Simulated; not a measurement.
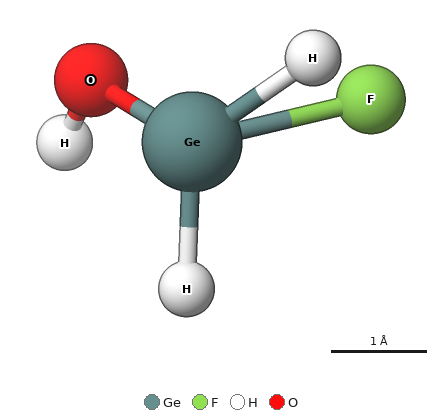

The structure as given in the input (ball-and-stick view, seen at a tilt). Sticks mark near contacts.

GeH3OF: molecular dynamics (part 1 of 5)

- system: GeH3OF
- method: RKS PBE0-D4/def2-SVP

It belongs to a series of runs on one base structure; here: dynamics from the highest image of the converged band.

### What the program printed
```
Engine: dft, x86_64-unknown-linux-gnu
Functional definition: PBE0
  parameter a = 0.25
  parameter kappa = 0.804
  parameter beta = 0.06672455060314922
  exchange = (1 - a)*pbe_x(kappa = kappa, mu = beta*pi^2/3) + a*exact_x
  correlation = pbe_c(beta = beta)
787 factors; integrals over basis functions are off by at most 3.4e-4 eV
mean field evaluation 1: about -61301.4457 eV, gradient 5.6e1 eV
mean field evaluation 2: about -61282.8717 eV, gradient 1.1e2 eV
mean field evaluation 4: about -61306.8554 eV, gradient 5.4e0 eV
mean field evaluation 8: about -61306.9205 eV, gradient 5.0e-2 eV
mean field -61306.92054026 eV, -2252.9877745313 hartree, gradient 3.1e-5 eV, S^2 0.000000; 0 other end points of the search recorded, 0 dependent functions left out
the calculation of the forces begins
reference -61306.92056137 eV, -2252.9877753070 hartree; 26, 26 occupied and 49, 49 virtual orbitals, 787 factors
md step     0: t =     0.00 fs  T =   100.0 K  F+E_penalty+E_count = -61306.98235542 eV  E_kin = 0.051704 eV  conserved = -61306.93065143 eV  (25 SCF iters)
these checks for a lower state are left out or cut short: starts, cluster_reference, orbital_swaps, neighbouring_geometries, increment
787 factors; integrals over basis functions are off by at most 3.4e-4 eV
mean field evaluation 16: about -61306.9066 eV, gradient 5.8e-1 eV
mean field -61306.91935557 eV, -2252.9877309947 hartree, gradient 1.4e-5 eV, S^2 0.000000; 0 other end points of the search recorded, 0 dependent functions left out
the calculation of the forces begins
reference -61306.91937666 eV, -2252.9877317700 hartree; 26, 26 occupied and 49, 49 virtual orbitals, 787 factors
md step     1: t =     0.50 fs  T =    97.8 K  F+E_penalty+E_count = -61306.98116350 eV  E_kin = 0.050556 eV  conserved = -61306.93060730 eV  (30 SCF iters)
[... from here on the SCF iterations and repeated set-up lines of each step are left out, up to the last step ...]
md step     2: t =     1.00 fs  T =    92.4 K  F+E_penalty+E_count = -61306.97828934 eV  E_kin = 0.047776 eV  conserved = -61306.93051367 eV  (30 SCF iters)
md step     3: t =     1.50 fs  T =    86.6 K  F+E_penalty+E_count = -61306.97516617 eV  E_kin = 0.044751 eV  conserved = -61306.93041537 eV  (31 SCF iters)
md step     4: t =     2.00 fs  T =    83.1 K  F+E_penalty+E_count = -61306.97332087 eV  E_kin = 0.042968 eV  conserved = -61306.93035244 eV  (25 SCF iters)
md step     5: t =     2.50 fs  T =    83.9 K  F+E_penalty+E_count = -61306.97373847 eV  E_kin = 0.043392 eV  conserved = -61306.93034695 eV  (25 SCF iters)
md step     6: t =     3.00 fs  T =    89.2 K  F+E_penalty+E_count = -61306.97651002 eV  E_kin = 0.046113 eV  conserved = -61306.93039691 eV  (25 SCF iters)
md step     7: t =     3.50 fs  T =    97.4 K  F+E_penalty+E_count = -61306.98086117 eV  E_kin = 0.050384 eV  conserved = -61306.93047739 eV  (31 SCF iters)
md step     8: t =     4.00 fs  T =   106.4 K  F+E_penalty+E_count = -61306.98555240 eV  E_kin = 0.055006 eV  conserved = -61306.93054685 eV  (30 SCF iters)
md step     9: t =     4.50 fs  T =   114.1 K  F+E_penalty+E_count = -61306.98953969 eV  E_kin = 0.058979 eV  conserved = -61306.93056106 eV  (30 SCF iters)
md step    10: t =     5.00 fs  T =   120.2 K  F+E_penalty+E_count = -61306.99265500 eV  E_kin = 0.062159 eV  conserved = -61306.93049622 eV  (30 SCF iters)
md step    11: t =     5.50 fs  T =   126.8 K  F+E_penalty+E_count = -61306.99595274 eV  E_kin = 0.065585 eV  conserved = -61306.93036764 eV  (30 SCF iters)
md step    12: t =     6.00 fs  T =   137.7 K  F+E_penalty+E_count = -61307.00143731 eV  E_kin = 0.071203 eV  conserved = -61306.93023443 eV  (30 SCF iters)
md step    13: t =     6.50 fs  T =   156.7 K  F+E_penalty+E_count = -61307.01118554 eV  E_kin = 0.081026 eV  conserved = -61306.93015949 eV  (30 SCF iters)
md step    14: t =     7.00 fs  T =   186.1 K  F+E_penalty+E_count = -61307.02638446 eV  E_kin = 0.096215 eV  conserved = -61306.93016899 eV  (31 SCF iters)
md step    15: t =     7.50 fs  T =   225.7 K  F+E_penalty+E_count = -61307.04694086 eV  E_kin = 0.116710 eV  conserved = -61306.93023065 eV  (30 SCF iters)
md step    16: t =     8.00 fs  T =   274.0 K  F+E_penalty+E_count = -61307.07196763 eV  E_kin = 0.141690 eV  conserved = -61306.93027806 eV  (30 SCF iters)
md step    17: t =     8.50 fs  T =   329.8 K  F+E_penalty+E_count = -61307.10079085 eV  E_kin = 0.170534 eV  conserved = -61306.93025710 eV  (27 SCF iters)
md step    18: t =     9.00 fs  T =   393.8 K  F+E_penalty+E_count = -61307.13379098 eV  E_kin = 0.203635 eV  conserved = -61306.93015576 eV  (30 SCF iters)
md step    19: t =     9.50 fs  T =   469.2 K  F+E_penalty+E_count = -61307.17261531 eV  E_kin = 0.242613 eV  conserved = -61306.93000250 eV  (30 SCF iters, 3 dispersion substeps)
md step    20: t =    10.00 fs  T =   560.7 K  F+E_penalty+E_count = -61307.21976111 eV  E_kin = 0.289915 eV  conserved = -61306.92984615 eV  (30 SCF iters, 3 dispersion substeps)
md step    21: t =    10.50 fs  T =   673.3 K  F+E_penalty+E_count = -61307.27783130 eV  E_kin = 0.348098 eV  conserved = -61306.92973321 eV  (30 SCF iters, 3 dispersion substeps)
md step    22: t =    11.00 fs  T =   810.6 K  F+E_penalty+E_count = -61307.34880509 eV  E_kin = 0.419110 eV  conserved = -61306.92969480 eV  (30 SCF iters, 3 dispersion substeps)
md step    23: t =    11.50 fs  T =   974.4 K  F+E_penalty+E_count = -61307.43354904 eV  E_kin = 0.503808 eV  conserved = -61306.92974126 eV  (30 SCF iters, 3 dispersion substeps)
md step    24: t =    12.00 fs  T =  1164.0 K  F+E_penalty+E_count = -61307.53167003 eV  E_kin = 0.601809 eV  conserved = -61306.92986127 eV  (30 SCF iters, 3 dispersion substeps)
md step    25: t =    12.50 fs  T =  1376.5 K  F+E_penalty+E_count = -61307.64171940 eV  E_kin = 0.711693 eV  conserved = -61306.93002631 eV  (29 SCF iters, 3 dispersion substeps)
md step    26: t =    13.00 fs  T =  1608.1 K  F+E_penalty+E_count = -61307.76166413 eV  E_kin = 0.831461 eV  conserved = -61306.93020323 eV  (29 SCF iters, 3 dispersion substeps)
md step    27: t =    13.50 fs  T =  1854.9 K  F+E_penalty+E_count = -61307.88941827 eV  E_kin = 0.959045 eV  conserved = -61306.93037287 eV  (29 SCF iters, 3 dispersion substeps)
md step    28: t =    14.00 fs  T =  2113.2 K  F+E_penalty+E_count = -61308.02313716 eV  E_kin = 1.092591 eV  conserved = -61306.93054606 eV  (29 SCF iters, 3 dispersion substeps)
md step    29: t =    14.50 fs  T =  2379.4 K  F+E_penalty+E_count = -61308.16102435 eV  E_kin = 1.230258 eV  conserved = -61306.93076611 eV  (29 SCF iters, 3 dispersion substeps)
md step    30: t =    15.00 fs  T =  2648.9 K  F+E_penalty+E_count = -61308.30065842 eV  E_kin = 1.369582 eV  conserved = -61306.93107661 eV  (29 SCF iters, 3 dispersion substeps)
md step    31: t =    15.50 fs  T =  2914.4 K  F+E_penalty+E_count = -61308.43831863 eV  E_kin = 1.506844 eV  conserved = -61306.93147470 eV  (29 SCF iters, 3 dispersion substeps)
md step    32: t =    16.00 fs  T =  3166.2 K  F+E_penalty+E_count = -61308.56896466 eV  E_kin = 1.637061 eV  conserved = -61306.93190325 eV  (29 SCF iters, 3 dispersion substeps)
md step    33: t =    16.50 fs  T =  3393.9 K  F+E_penalty+E_count = -61308.68706595 eV  E_kin = 1.754795 eV  conserved = -61306.93227129 eV  (29 SCF iters, 3 dispersion substeps)
md step    34: t =    17.00 fs  T =  3588.6 K  F+E_penalty+E_count = -61308.78794040 eV  E_kin = 1.855437 eV  conserved = -61306.93250326 eV  (29 SCF iters, 3 dispersion substeps)
md step    35: t =    17.50 fs  T =  3745.0 K  F+E_penalty+E_count = -61308.86887489 eV  E_kin = 1.936299 eV  conserved = -61306.93257599 eV  (29 SCF iters, 3 dispersion substeps)
md step    36: t =    18.00 fs  T =  3862.3 K  F+E_penalty+E_count = -61308.92947237 eV  E_kin = 1.996955 eV  conserved = -61306.93251700 eV  (26 SCF iters, 3 dispersion substeps)
md step    37: t =    18.50 fs  T =  3943.3 K  F+E_penalty+E_count = -61308.97123102 eV  E_kin = 2.038847 eV  conserved = -61306.93238356 eV  (29 SCF iters, 3 dispersion substeps)
md step    38: t =    19.00 fs  T =  3992.8 K  F+E_penalty+E_count = -61308.99668110 eV  E_kin = 2.064449 eV  conserved = -61306.93223253 eV  (29 SCF iters, 3 dispersion substeps)
md step    39: t =    19.50 fs  T =  4015.9 K  F+E_penalty+E_count = -61309.00848913 eV  E_kin = 2.076382 eV  conserved = -61306.93210709 eV  (28 SCF iters, 3 dispersion substeps)
md step    40: t =    20.00 fs  T =  4016.7 K  F+E_penalty+E_count = -61309.00880735 eV  E_kin = 2.076782 eV  conserved = -61306.93202528 eV  (28 SCF iters, 3 dispersion substeps)
md step    41: t =    20.50 fs  T =  3997.8 K  F+E_penalty+E_count = -61308.99902180 eV  E_kin = 2.067045 eV  conserved = -61306.93197722 eV  (26 SCF iters, 3 dispersion substeps)
md step    42: t =    21.00 fs  T =  3961.0 K  F+E_penalty+E_count = -61308.97992534 eV  E_kin = 2.047991 eV  conserved = -61306.93193477 eV  (25 SCF iters, 3 dispersion substeps)
md step    43: t =    21.50 fs  T =  3907.5 K  F+E_penalty+E_count = -61308.95220678 eV  E_kin = 2.020349 eV  conserved = -61306.93185757 eV  (25 SCF iters, 3 dispersion substeps)
md step    44: t =    22.00 fs  T =  3839.8 K  F+E_penalty+E_count = -61308.91706245 eV  E_kin = 1.985339 eV  conserved = -61306.93172303 eV  (25 SCF iters, 3 dispersion substeps)
md step    45: t =    22.50 fs  T =  3761.8 K  F+E_penalty+E_count = -61308.87655232 eV  E_kin = 1.945010 eV  conserved = -61306.93154218 eV  (26 SCF iters, 3 dispersion substeps)
md step    46: t =    23.00 fs  T =  3678.7 K  F+E_penalty+E_count = -61308.83340684 eV  E_kin = 1.902039 eV  conserved = -61306.93136819 eV  (25 SCF iters, 3 dispersion substeps)
md step    47: t =    23.50 fs  T =  3595.4 K  F+E_penalty+E_count = -61308.79022461 eV  E_kin = 1.858958 eV  conserved = -61306.93126688 eV  (26 SCF iters, 3 dispersion substeps)
md step    48: t =    24.00 fs  T =  3514.6 K  F+E_penalty+E_count = -61308.74847421 eV  E_kin = 1.817201 eV  conserved = -61306.93127335 eV  (25 SCF iters, 3 dispersion substeps)
md step    49: t =    24.50 fs  T =  3436.1 K  F+E_penalty+E_count = -61308.70796688 eV  E_kin = 1.776602 eV  conserved = -61306.93136526 eV  (26 SCF iters, 3 dispersion substeps)
md step    50: t =    25.00 fs  T =  3357.0 K  F+E_penalty+E_count = -61308.66719352 eV  E_kin = 1.735714 eV  conserved = -61306.93147972 eV  (26 SCF iters, 3 dispersion substeps)
md step    51: t =    25.50 fs  T =  3273.9 K  F+E_penalty+E_count = -61308.62427746 eV  E_kin = 1.692720 eV  conserved = -61306.93155769 eV  (26 SCF iters, 3 dispersion substeps)
md step    52: t =    26.00 fs  T =  3184.1 K  F+E_penalty+E_count = -61308.57788895 eV  E_kin = 1.646313 eV  conserved = -61306.93157565 eV  (26 SCF iters, 3 dispersion substeps)
md step    53: t =    26.50 fs  T =  3086.9 K  F+E_penalty+E_count = -61308.52761289 eV  E_kin = 1.596060 eV  conserved = -61306.93155291 eV  (26 SCF iters, 3 dispersion substeps)
md step    54: t =    27.00 fs  T =  2982.7 K  F+E_penalty+E_count = -61308.47368366 eV  E_kin = 1.542154 eV  conserved = -61306.93152976 eV  (26 SCF iters, 3 dispersion substeps)
md step    55: t =    27.50 fs  T =  2871.8 K  F+E_penalty+E_count = -61308.41637807 eV  E_kin = 1.484833 eV  conserved = -61306.93154479 eV  (26 SCF iters, 3 dispersion substeps)
md step    56: t =    28.00 fs  T =  2753.7 K  F+E_penalty+E_count = -61308.35541697 eV  E_kin = 1.423798 eV  conserved = -61306.93161946 eV  (24 SCF iters, 3 dispersion substeps)
md step    57: t =    28.50 fs  T =  2626.3 K  F+E_penalty+E_count = -61308.28962918 eV  E_kin = 1.357880 eV  conserved = -61306.93174888 eV  (26 SCF iters, 3 dispersion substeps)
md step    58: t =    29.00 fs  T =  2485.5 K  F+E_penalty+E_count = -61308.21702164 eV  E_kin = 1.285122 eV  conserved = -61306.93189915 eV  (26 SCF iters, 3 dispersion substeps)
md step    59: t =    29.50 fs  T =  2327.3 K  F+E_penalty+E_count = -61308.13530578 eV  E_kin = 1.203292 eV  conserved = -61306.93201415 eV  (26 SCF iters, 3 dispersion substeps)
md step    60: t =    30.00 fs  T =  2148.3 K  F+E_penalty+E_count = -61308.04280501 eV  E_kin = 1.110781 eV  conserved = -61306.93202390 eV  (27 SCF iters, 3 dispersion substeps)
md step    61: t =    30.50 fs  T =  1948.9 K  F+E_penalty+E_count = -61307.93954207 eV  E_kin = 1.007668 eV  conserved = -61306.93187366 eV  (26 SCF iters, 3 dispersion substeps)
md step    62: t =    31.00 fs  T =  1734.0 K  F+E_penalty+E_count = -61307.82809161 eV  E_kin = 0.896542 eV  conserved = -61306.93154923 eV  (26 SCF iters, 3 dispersion substeps)
md step    63: t =    31.50 fs  T =  1513.8 K  F+E_penalty+E_count = -61307.71377140 eV  E_kin = 0.782679 eV  conserved = -61306.93109206 eV  (25 SCF iters, 3 dispersion substeps)
md step    64: t =    32.00 fs  T =  1302.4 K  F+E_penalty+E_count = -61307.60396682 eV  E_kin = 0.673379 eV  conserved = -61306.93058761 eV  (25 SCF iters, 3 dispersion substeps)
md step    65: t =    32.50 fs  T =  1115.3 K  F+E_penalty+E_count = -61307.50680027 eV  E_kin = 0.576672 eV  conserved = -61306.93012851 eV  (25 SCF iters, 3 dispersion substeps)
md step    66: t =    33.00 fs  T =   966.9 K  F+E_penalty+E_count = -61307.42968977 eV  E_kin = 0.499907 eV  conserved = -61306.92978241 eV  (25 SCF iters, 3 dispersion substeps)
md step    67: t =    33.50 fs  T =   867.8 K  F+E_penalty+E_count = -61307.37826829 eV  E_kin = 0.448679 eV  conserved = -61306.92958883 eV  (26 SCF iters, 3 dispersion substeps)
md step    68: t =    34.00 fs  T =   824.3 K  F+E_penalty+E_count = -61307.35575489 eV  E_kin = 0.426190 eV  conserved = -61306.92956510 eV  (26 SCF iters, 3 dispersion substeps)
md step    69: t =    34.50 fs  T =   837.4 K  F+E_penalty+E_count = -61307.36267027 eV  E_kin = 0.432960 eV  conserved = -61306.92971014 eV  (25 SCF iters, 3 dispersion substeps)
md step    70: t =    35.00 fs  T =   903.0 K  F+E_penalty+E_count = -61307.39686327 eV  E_kin = 0.466868 eV  conserved = -61306.92999565 eV  (25 SCF iters, 3 dispersion substeps)
md step    71: t =    35.50 fs  T =  1012.6 K  F+E_penalty+E_count = -61307.45394319 eV  E_kin = 0.523576 eV  conserved = -61306.93036750 eV  (26 SCF iters, 3 dispersion substeps)
md step    72: t =    36.00 fs  T =  1155.3 K  F+E_penalty+E_count = -61307.52809403 eV  E_kin = 0.597333 eV  conserved = -61306.93076112 eV  (26 SCF iters, 3 dispersion substeps)
md step    73: t =    36.50 fs  T =  1318.9 K  F+E_penalty+E_count = -61307.61304506 eV  E_kin = 0.681921 eV  conserved = -61306.93112362 eV  (26 SCF iters, 3 dispersion substeps)
md step    74: t =    37.00 fs  T =  1492.1 K  F+E_penalty+E_count = -61307.70290246 eV  E_kin = 0.771482 eV  conserved = -61306.93142072 eV  (26 SCF iters, 3 dispersion substeps)
md step    75: t =    37.50 fs  T =  1665.4 K  F+E_penalty+E_count = -61307.79270637 eV  E_kin = 0.861071 eV  conserved = -61306.93163544 eV  (24 SCF iters, 3 dispersion substeps)
md step    76: t =    38.00 fs  T =  1831.6 K  F+E_penalty+E_count = -61307.87875421 eV  E_kin = 0.946998 eV  conserved = -61306.93175650 eV  (25 SCF iters, 3 dispersion substeps)
md step    77: t =    38.50 fs  T =  1986.4 K  F+E_penalty+E_count = -61307.95882862 eV  E_kin = 1.027058 eV  conserved = -61306.93177068 eV  (25 SCF iters, 3 dispersion substeps)
md step    78: t =    39.00 fs  T =  2128.9 K  F+E_penalty+E_count = -61308.03238738 eV  E_kin = 1.100707 eV  conserved = -61306.93168058 eV  (25 SCF iters, 3 dispersion substeps)
md step    79: t =    39.50 fs  T =  2261.0 K  F+E_penalty+E_count = -61308.10054839 eV  E_kin = 1.169038 eV  conserved = -61306.93151078 eV  (25 SCF iters, 3 dispersion substeps)
md step    80: t =    40.00 fs  T =  2387.3 K  F+E_penalty+E_count = -61308.16567684 eV  E_kin = 1.234354 eV  conserved = -61306.93132285 eV  (26 SCF iters, 3 dispersion substeps)
md step    81: t =    40.50 fs  T =  2512.9 K  F+E_penalty+E_count = -61308.23046459 eV  E_kin = 1.299273 eV  conserved = -61306.93119145 eV  (28 SCF iters, 3 dispersion substeps)
md step    82: t =    41.00 fs  T =  2641.3 K  F+E_penalty+E_count = -61308.29682351 eV  E_kin = 1.365661 eV  conserved = -61306.93116297 eV  (28 SCF iters, 3 dispersion substeps)
md step    83: t =    41.50 fs  T =  2773.4 K  F+E_penalty+E_count = -61308.36519511 eV  E_kin = 1.433965 eV  conserved = -61306.93122969 eV  (28 SCF iters, 3 dispersion substeps)
md step    84: t =    42.00 fs  T =  2907.6 K  F+E_penalty+E_count = -61308.43468928 eV  E_kin = 1.503356 eV  conserved = -61306.93133298 eV  (28 SCF iters, 3 dispersion substeps)
md step    85: t =    42.50 fs  T =  3041.4 K  F+E_penalty+E_count = -61308.50392192 eV  E_kin = 1.572512 eV  conserved = -61306.93140975 eV  (29 SCF iters, 3 dispersion substeps)
md step    86: t =    43.00 fs  T =  3172.9 K  F+E_penalty+E_count = -61308.57192692 eV  E_kin = 1.640497 eV  conserved = -61306.93142979 eV  (28 SCF iters, 3 dispersion substeps)
md step    87: t =    43.50 fs  T =  3301.9 K  F+E_penalty+E_count = -61308.63859289 eV  E_kin = 1.707190 eV  conserved = -61306.93140334 eV  (28 SCF iters, 3 dispersion substeps)
md step    88: t =    44.00 fs  T =  3429.4 K  F+E_penalty+E_count = -61308.70448553 eV  E_kin = 1.773120 eV  conserved = -61306.93136597 eV  (29 SCF iters, 3 dispersion substeps)
md step    89: t =    44.50 fs  T =  3556.6 K  F+E_penalty+E_count = -61308.77027678 eV  E_kin = 1.838921 eV  conserved = -61306.93135561 eV  (28 SCF iters, 3 dispersion substeps)
md step    90: t =    45.00 fs  T =  3683.9 K  F+E_penalty+E_count = -61308.83611807 eV  E_kin = 1.904720 eV  conserved = -61306.93139821 eV  (28 SCF iters, 3 dispersion substeps)
md step    91: t =    45.50 fs  T =  3809.6 K  F+E_penalty+E_count = -61308.90120365 eV  E_kin = 1.969703 eV  conserved = -61306.93150085 eV  (28 SCF iters, 3 dispersion substeps)
md step    92: t =    46.00 fs  T =  3930.1 K  F+E_penalty+E_count = -61308.96364532 eV  E_kin = 2.031994 eV  conserved = -61306.93165139 eV  (24 SCF iters, 3 dispersion substeps)
md step    93: t =    46.50 fs  T =  4040.0 K  F+E_penalty+E_count = -61309.02067682 eV  E_kin = 2.088862 eV  conserved = -61306.93181486 eV  (24 SCF iters, 3 dispersion substeps)
md step    94: t =    47.00 fs  T =  4133.6 K  F+E_penalty+E_count = -61309.06916360 eV  E_kin = 2.137214 eV  conserved = -61306.93194965 eV  (24 SCF iters, 3 dispersion substeps)
md step    95: t =    47.50 fs  T =  4205.2 K  F+E_penalty+E_count = -61309.10626186 eV  E_kin = 2.174242 eV  conserved = -61306.93201974 eV  (25 SCF iters, 3 dispersion substeps)
md step    96: t =    48.00 fs  T =  4251.1 K  F+E_penalty+E_count = -61309.13000421 eV  E_kin = 2.197992 eV  conserved = -61306.93201180 eV  (29 SCF iters, 3 dispersion substeps)
md step    97: t =    48.50 fs  T =  4269.7 K  F+E_penalty+E_count = -61309.13953759 eV  E_kin = 2.207590 eV  conserved = -61306.93194776 eV  (29 SCF iters, 3 dispersion substeps)
md step    98: t =    49.00 fs  T =  4260.8 K  F+E_penalty+E_count = -61309.13486514 eV  E_kin = 2.202994 eV  conserved = -61306.93187149 eV  (28 SCF iters, 3 dispersion substeps)
md step    99: t =    49.50 fs  T =  4224.9 K  F+E_penalty+E_count = -61309.11626736 eV  E_kin = 2.184449 eV  conserved = -61306.93181789 eV  (29 SCF iters, 3 dispersion substeps)
md step   100: t =    50.00 fs  T =  4162.3 K  F+E_penalty+E_count = -61309.08385125 eV  E_kin = 2.152063 eV  conserved = -61306.93178778 eV  (28 SCF iters, 3 dispersion substeps)
md step   101: t =    50.50 fs  T =  4072.9 K  F+E_penalty+E_count = -61309.03759960 eV  E_kin = 2.105851 eV  conserved = -61306.93174882 eV  (29 SCF iters, 3 dispersion substeps)
md step   102: t =    51.00 fs  T =  3957.5 K  F+E_penalty+E_count = -61308.97785987 eV  E_kin = 2.046191 eV  conserved = -61306.93166862 eV  (28 SCF iters, 3 dispersion substeps)
md step   103: t =    51.50 fs  T =  3818.4 K  F+E_penalty+E_count = -61308.90582943 eV  E_kin = 1.974291 eV  conserved = -61306.93153808 eV  (29 SCF iters, 3 dispersion substeps)
md step   104: t =    52.00 fs  T =  3659.9 K  F+E_penalty+E_count = -61308.82367560 eV  E_kin = 1.892300 eV  conserved = -61306.93137585 eV  (29 SCF iters, 3 dispersion substeps)
md step   105: t =    52.50 fs  T =  3487.2 K  F+E_penalty+E_count = -61308.73421911 eV  E_kin = 1.803006 eV  conserved = -61306.93121355 eV  (29 SCF iters, 3 dispersion substeps)
md step   106: t =    53.00 fs  T =  3306.0 K  F+E_penalty+E_count = -61308.64039362 eV  E_kin = 1.709316 eV  conserved = -61306.93107742 eV  (29 SCF iters, 3 dispersion substeps)
md step   107: t =    53.50 fs  T =  3121.2 K  F+E_penalty+E_count = -61308.54476169 eV  E_kin = 1.613781 eV  conserved = -61306.93098038 eV  (29 SCF iters, 3 dispersion substeps)
md step   108: t =    54.00 fs  T =  2936.5 K  F+E_penalty+E_count = -61308.44923564 eV  E_kin = 1.518312 eV  conserved = -61306.93092357 eV  (29 SCF iters, 3 dispersion substeps)
md step   109: t =    54.50 fs  T =  2754.4 K  F+E_penalty+E_count = -61308.35501802 eV  E_kin = 1.424125 eV  conserved = -61306.93089334 eV  (29 SCF iters, 3 dispersion substeps)
md step   110: t =    55.00 fs  T =  2576.0 K  F+E_penalty+E_count = -61308.26275577 eV  E_kin = 1.331884 eV  conserved = -61306.93087178 eV  (25 SCF iters, 3 dispersion substeps)
md step   111: t =    55.50 fs  T =  2402.1 K  F+E_penalty+E_count = -61308.17283924 eV  E_kin = 1.242005 eV  conserved = -61306.93083422 eV  (29 SCF iters, 3 dispersion substeps)
```

The PBE0-D4/def2-SVP dynamics run behind this (6 atoms in its input) took 4.4 min of wall time on one thread of Intel Xeon 6975P-C (Granite Rapids), with a peak memory of 0.15 GiB. Launch command: `dft run input.yaml --threads 1 --pin off --max-ram 2048MiB --backend cpu --events-out ev --progress --plain --runs-dir out`. The host was shared, so the time is rough. The program was a development build.
